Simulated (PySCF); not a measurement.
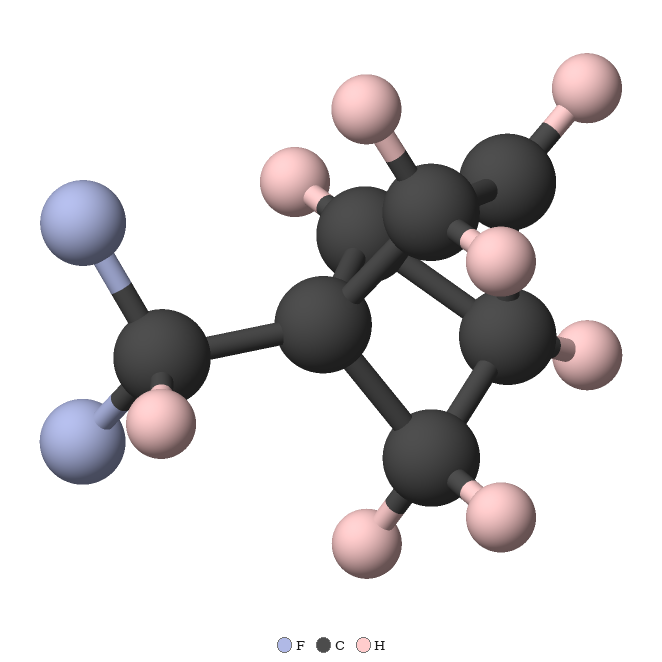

Simulated data, not a measurement (program: PySCF).

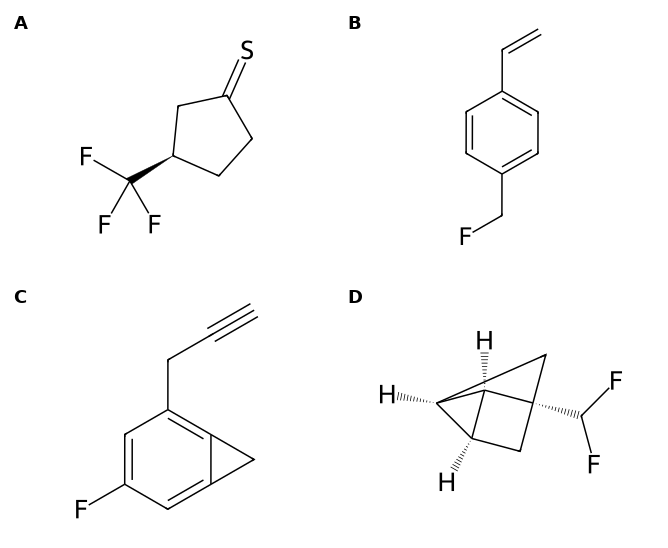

Question: Which structural formula matches the 3D model?

Answer: D, `FC(F)[C@]12C[C@@H]3[C@H](C1)[C@@H]32`.

Time and hardware: 4 timed runs behind this (inputs of 17 to 19 atoms) took 2.1 to 4.9 min of wall time each, on one thread (processor not recorded).
